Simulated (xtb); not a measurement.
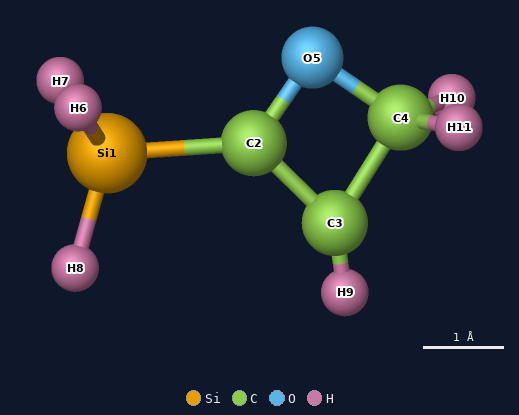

Figure 1. The input geometry (ball-and-stick view, seen at a tilt; atoms are numbered from 1 in the order of the input). Bond lengths as drawn: C–C 1.45 to 1.57 Å, C–H 0.92 to 1.13 Å, C–O 1.31 to 1.35 Å, C–Si 1.86 Å and H–Si 1.50 to 1.54 Å.

## C3H6OSi: geometry relaxation (part 1 of 3)

- system: C3H6OSi, SMILES [SiH3]C1=CCO1
- method: GFN2-xTB (xtb 6.7.1)

## The input (mol.xyz)
```
11

Si    -1.88155000     0.53639000    -0.08937000
C     -0.07984000     0.08936000    -0.07659000
C      0.69933000    -0.73872000     0.81949000
C      1.76275000    -0.26148000    -0.22919000
O      0.84273000     0.42866000    -0.93964000
H     -1.92519000     2.07085000     0.00036000
H     -2.44791000     0.13267000    -1.44101000
H     -2.55256000    -0.07728000     1.10952000
H      0.62317000    -1.35890000     1.49279000
H      2.29991000    -1.07621000    -0.80062000
H      2.57518000     0.23395000     0.32145000
```

Run on 1 thread of Intel Xeon @ 2.70GHz, 189 GiB of memory available, shared host.

Command:
```bash
xtb --chrg 0 --ohess loose --gfn 2 -P 1 -- mol.xyz | tee run.log
```

## The program's output
```
* xtb version 6.7.1
   ID    Z sym.   atoms
    1   14 Si     1
    2    6 C      2-4
    3    8 O      5
    4    1 H      6-11

           -------------------------------------------------
          |                Calculation Setup                |
           -------------------------------------------------

          program call               : xtb --chrg 0 --ohess loose --gfn 2 -P 1 -- mol.xyz
          coordinate file            : mol.xyz
          omp threads                :                     1

           -------------------------------------------------
          |                 G F N 2 - x T B                 |
           -------------------------------------------------

      * Hamiltonian:
        H0-scaling (s, p, d)           1.850000    2.230000    2.230000
        zeta-weighting                 0.500000
      * Dispersion:
        s8                             2.700000
        a1                             0.520000
        a2                             5.000000
        s9                             5.000000
      * Repulsion:
        kExp                           1.500000    1.000000
        rExp                           1.000000
      * Coulomb:
        alpha                          2.000000
        third order                    shell-resolved
        anisotropic                    true
        a3                             3.000000
        a5                             4.000000
        cn-shift                       1.200000
        cn-exp                         4.000000
        max-rad                        5.000000

          ...................................................
          :                      SETUP                      :
          :.................................................:
          :  # basis functions                  32          :
          :  # atomic orbitals                  31          :
          :  # shells                           17          :
          :  # electrons                        28          :
          :  max. iterations                   250          :
          :  Hamiltonian                  GFN2-xTB          :
          :  restarted?                      false          :
          :  GBSA solvation                  false          :
          :  PC potential                    false          :
          :  electronic temp.          300.0000000     K    :
          :  accuracy                    1.0000000          :
          :  -> integral cutoff          0.2500000E+02      :
          :  -> integral neglect         0.1000000E-07      :
          :  -> SCF convergence          0.1000000E-05 Eh   :
          :  -> wf. convergence          0.1000000E-03 e    :
          :  Broyden damping             0.4000000          :
          :  net charge                          0          :
          :  unpaired electrons                  0          :
          ...................................................

 iter      E             dE          RMSdq      gap      omega  full diag
   1    -15.2672694 -0.152673E+02  0.554E+00    3.54       0.0  T
   2    -15.3139083 -0.466390E-01  0.310E+00    3.13       1.0  T
   3    -15.2789947  0.349137E-01  0.301E+00    3.74       1.0  T
   4    -15.3395597 -0.605650E-01  0.145E+00    3.40       1.0  T
   5    -15.3395280  0.316491E-04  0.819E-01    3.42       1.0  T
   6    -15.3403238 -0.795719E-03  0.314E-01    3.38       1.0  T
   7    -15.3404730 -0.149229E-03  0.120E-01    3.37       1.0  T
   8    -15.3404773 -0.427597E-05  0.327E-02    3.37       1.0  T
   9    -15.3404798 -0.257162E-05  0.141E-02    3.37       2.1  T
  10    -15.3404802 -0.415935E-06  0.440E-03    3.37       6.8  T
  11    -15.3404803 -0.352558E-07  0.129E-03    3.37      23.3  T
  12    -15.3404803 -0.773230E-09  0.346E-04    3.37      87.3  T
  13    -15.3404803 -0.344352E-09  0.195E-04    3.37     155.0  T

   *** convergence criteria satisfied after 13 iterations ***

         #    Occupation            Energy/Eh            Energy/eV
      -------------------------------------------------------------
         1        2.0000           -0.7333705             -19.9560
       ...           ...                  ...                  ...
         8        2.0000           -0.4901107             -13.3366
         9        2.0000           -0.4613067             -12.5528
        10        2.0000           -0.4523243             -12.3084
        11        2.0000           -0.4287657             -11.6673
        12        2.0000           -0.4226685             -11.5014
        13        2.0000           -0.3928991             -10.6913
        14        2.0000           -0.3642457              -9.9116 (HOMO)
        15                         -0.2405658              -6.5461 (LUMO)
        16                         -0.1822768              -4.9600
        17                         -0.1803904              -4.9087
        18                         -0.1658465              -4.5129
        19                         -0.0897333              -2.4418
       ...                                ...                  ...
        31                          0.8069121              21.9572
      -------------------------------------------------------------
                  HL-Gap            0.1236799 Eh            3.3655 eV
             Fermi-level           -0.3024057 Eh           -8.2289 eV

 SCC (total)                   0 d,  0 h,  0 min,  0.012 sec
 SCC setup                      ...        0 min,  0.000 sec (  1.017%)
 Dispersion                     ...        0 min,  0.000 sec (  0.619%)
 classical contributions        ...        0 min,  0.000 sec (  0.203%)
 integral evaluation            ...        0 min,  0.002 sec ( 14.826%)
 iterations                     ...        0 min,  0.007 sec ( 53.604%)
 molecular gradient             ...        0 min,  0.004 sec ( 28.207%)
 printout                       ...        0 min,  0.000 sec (  1.395%)

         :::::::::::::::::::::::::::::::::::::::::::::::::::::
         ::                     SUMMARY                     ::
         :::::::::::::::::::::::::::::::::::::::::::::::::::::
         :: total energy             -15.155787458134 Eh    ::
         :: gradient norm              0.351598184017 Eh/a0 ::
         :: HOMO-LUMO gap              3.365500943167 eV    ::
         ::.................................................::
         :: SCC energy               -15.340475636724 Eh    ::
         :: -> isotropic ES            0.023496077952 Eh    ::
         :: -> anisotropic ES          0.003599843474 Eh    ::
         :: -> anisotropic XC          0.002707292272 Eh    ::
         :: -> dispersion             -0.006291806144 Eh    ::
         :: repulsion energy           0.184688178590 Eh    ::
         :: add. restraining           0.000000000000 Eh    ::
         :: total charge               0.000000000000 e     ::
         :::::::::::::::::::::::::::::::::::::::::::::::::::::

      -----------------------------------------------------------
     |                   =====================                   |
     |                        A N C O P T                        |
     |                   =====================                   |
     |               Approximate Normal Coordinate               |
     |                Rational Function Optimizer                |
      -----------------------------------------------------------
      -----------------------------------------------------------
     |                   =====================                   |
     |                        A N C O P T                        |
     |                   =====================                   |
     |               Approximate Normal Coordinate               |
     |                Rational Function Optimizer                |
      -----------------------------------------------------------

          ...................................................
          :                      SETUP                      :
          :.................................................:
          :   optimization level             loose          :
          :   max. optcycles                   200          :
          :   ANC micro-cycles                  20          :
          :   degrees of freedom                27          :
          :.................................................:
          :   RF solver                   davidson          :
          :   write xtbopt.log                true          :
          :   linear?                        false          :
          :   energy convergence         0.5000000E-04 Eh   :
          :   grad. convergence          0.4000000E-02 Eh/α :
          :   maxmium RF displ.          1.0000000          :
          :   Hlow (freq-cutoff)         0.1000000E-01      :
          :   Hmax (freq-cutoff)         5.0000000          :
          :   S6 in model hess.         20.0000000          :
          ...................................................

generating ANC from exact Hessian ...
Using Lindh-Hessian (1995)
 Shifting diagonal of input Hessian by    7.8252639021826730E-003
 Lowest  eigenvalues of input Hessian
    0.000000    0.000000    0.000000    0.000000    0.000000    0.000000
    0.010000    0.012310    0.015214    0.019065    0.020198    0.021794
    0.027710    0.048733    0.055069    0.074916    0.115541    0.119057
 Highest eigenvalues
    1.011163    1.074095    1.214081    1.720279    1.789410    1.961861

........................................................................
.............................. CYCLE    1 ..............................
........................................................................

 iter      E             dE          RMSdq      gap      omega  full diag
   1    -15.3404803 -0.153405E+02  0.314E-05    3.37       0.0  T
   2    -15.3404803 -0.996536E-12  0.158E-05    3.37    1909.7  T
   3    -15.3404803 -0.197176E-12  0.143E-05    3.37    2114.6  T
     SCC iter.                  ...        0 min,  0.002 sec
     gradient                   ...        0 min,  0.004 sec
 * total energy  :   -15.1557875 Eh     change       -0.1249525E-09 Eh
   gradient norm :     0.3515982 Eh/α   predicted     0.0000000E+00 (-100.00%)
   displ. norm   :     0.2501335 α      lambda       -0.7000756E-01
   maximum displ.:     0.1625533 α      in ANC's #27, #15, #17, ...

........................................................................
.............................. CYCLE    2 ..............................
........................................................................

 iter      E             dE          RMSdq      gap      omega  full diag
   1    -15.3624888 -0.153625E+02  0.785E-01    3.84       0.0  T
   2    -15.3622587  0.230171E-03  0.632E-01    3.86       1.0  T
   3    -15.3651294 -0.287068E-02  0.323E-01    3.80       1.0  T
   4    -15.3654036 -0.274208E-03  0.909E-02    3.80       1.0  T
   5    -15.3654137 -0.101561E-04  0.405E-02    3.80       1.0  T
   6    -15.3654144 -0.685690E-06  0.185E-02    3.80       1.6  T
   7    -15.3654148 -0.396660E-06  0.476E-03    3.80       6.3  T
   8    -15.3654148 -0.172669E-07  0.279E-03    3.80      10.8  T
   9    -15.3654148 -0.379781E-08  0.126E-03    3.80      23.9  T
  10    -15.3654148 -0.163587E-08  0.289E-04    3.80     104.2  T
  11    -15.3654148 -0.100830E-09  0.586E-05    3.80     514.1  T
     SCC iter.                  ...        0 min,  0.005 sec
     gradient                   ...        0 min,  0.004 sec
 * total energy  :   -15.1989221 Eh     change       -0.4313462E-01 Eh
   gradient norm :     0.1071357 Eh/α   predicted    -0.3719384E-01 ( -13.77%)
   displ. norm   :     0.1991541 α      lambda       -0.1265750E-01
   maximum displ.:     0.0694453 α      in ANC's #6, #27, #4, ...

........................................................................
.............................. CYCLE    3 ..............................
........................................................................

 iter      E             dE          RMSdq      gap      omega  full diag
   1    -15.3805734 -0.153806E+02  0.581E-01    4.08       0.0  T
   2    -15.3807373 -0.163988E-03  0.440E-01    4.09       1.0  T
   3    -15.3816632 -0.925818E-03  0.258E-01    4.05       1.0  T
   4    -15.3818062 -0.143044E-03  0.871E-02    4.05       1.0  T
   5    -15.3818139 -0.772408E-05  0.364E-02    4.05       1.0  T
   6    -15.3818141 -0.136077E-06  0.162E-02    4.05       1.9  T
   7    -15.3818143 -0.234668E-06  0.428E-03    4.05       7.1  T
   8    -15.3818143 -0.136257E-07  0.187E-03    4.05      16.1  T
   9    -15.3818143 -0.155315E-08  0.931E-04    4.05      32.4  T
  10    -15.3818143 -0.568486E-09  0.169E-04    4.05     178.0  T
     SCC iter.                  ...        0 min,  0.005 sec
     gradient                   ...        0 min,  0.004 sec
 * total energy  :   -15.2063634 Eh     change       -0.7441333E-02 Eh
   gradient norm :     0.0348361 Eh/α   predicted    -0.6579760E-02 ( -11.58%)
   displ. norm   :     0.1080707 α      lambda       -0.1593989E-02
   maximum displ.:     0.0493298 α      in ANC's #1, #5, #8, ...

........................................................................
.............................. CYCLE    4 ..............................
........................................................................
```

Cost: the xtb run behind this (11 atoms in its input) needed 0.62 s on one thread of Intel Xeon at 2.7 GHz. The machine was shared with other jobs.
